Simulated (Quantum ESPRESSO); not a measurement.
# Band structure of MoSe₂

Two layers of MoSe₂; a = 3.287 Å in the plane. The bands below were calculated in Quantum ESPRESSO with the PBE functional (a plane-wave cutoff of 1415 eV). Dots are the computed points. Zero is the top of the valence band.

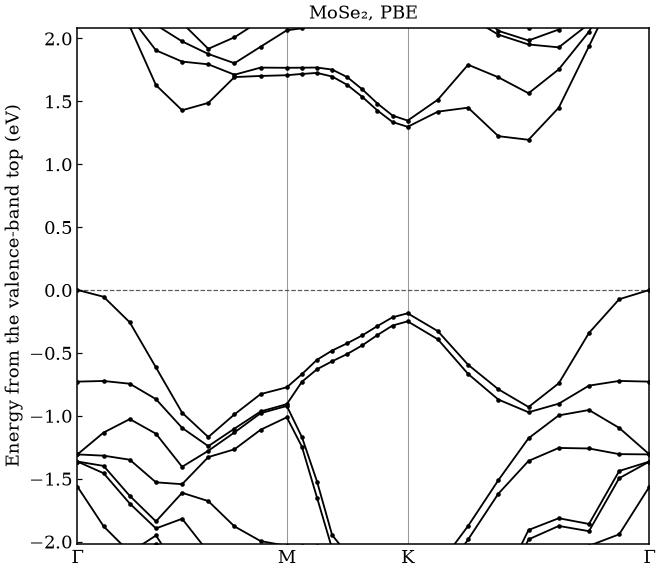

Along this path the valence-band top lies at Γ and the conduction-band bottom between K and Γ (about 50 % of the way from K). That makes an indirect gap of 1.19 eV. Vertical transitions start at 1.48 eV, at K. Gaps from PBE tend to fall short of measured ones, often by a third or more. The run leaves out spin–orbit coupling, which splits some of these bands by up to a few tenths of an eV.

| point | highest filled (eV) | lowest empty (eV) | difference (eV) |
| --- | --- | --- | --- |
| Γ | 0.00 | 2.62 | 2.62 |
| M | −0.77 | 1.71 | 2.48 |
| K | −0.19 | 1.30 | 1.48 |

Some of these levels lie outside the frame of the plot.

Measured cost of this study's runs, whether or not they are used above (Quantum ESPRESSO's pw.x, PBE, MoSe2, 6 atoms, cutoff 104 Ry), all on 8 MPI ranks of AMD EPYC 7R43 (Zen 3), shared host:

| run | k-mesh | wall time |
| --- | --- | --- |
| SCF | 12×12×1 | 3.5 min |
| bands at fixed density | – | 42 s |

Each time is that of one step. Some steps read the files of earlier runs, which need not all be listed here.

[This study's Quantum ESPRESSO runs used version 7.5.]
